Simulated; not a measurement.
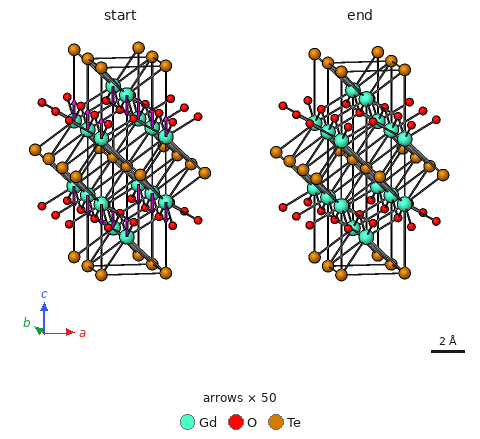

The structure of solid Gd2TeO2 (built on the La2O2Te type) before (left) and after (right) a relaxation, at one scale. The purple arrows give the displacements (the part carried along by the change of the cell is left out), magnified 50 times.

Style: ball-and-stick. Shown: the conventional cell (2 times the calculation's cell), repeated 1 × 2 × 1 with one cell outlined, slightly off an axis. Lengths and directions refer to the drawn axes.

Computed with DFT PBEsol, scalar-relativistic, plane waves, PAW. Settings: plane-wave cutoff 420 eV; k-point mesh 10 × 10 × 10; occupations gaussian; smearing width 0.05 eV; collinear spin; cell and atoms relaxed; force threshold 0.01 eV/Å; at most 60 steps.

### Describe what moved and what it gained.

The largest moves relative to the cell, 0.027 Å, are those of Gd atoms. O and Te stay in place. The drawn cell changes as follows: a = b 3.991 → 3.922 Å (−1.7 %), c 12.690 → 12.443 Å (−1.9 %); the volume changes by −5.3 %. Among the contacts that change: Gd–Te 4.340 → 4.228 Å, Gd–Gd 3.663 → 3.562 Å, Gd–O 2.312 → 2.257 Å, Gd–Te 3.462 → 3.415 Å. The space group stays I4/mmm (No. 139). Over 5 accepted moves (7 points after the start) the energy falls by 28.7 meV per atom. The largest force component goes from 1.1 to 0.0014 eV/Å. Pressure: −6.34 GPa at the start and −0.01 GPa at the end. At 2 points the geometry stayed and the basis and grid were re-selected for the new cell (energy shift of 1.4 meV per atom at most each time). The run took 3 min on 4 threads of Arm Neoverse V1, with other jobs on the host, peak memory 0.95 GiB.
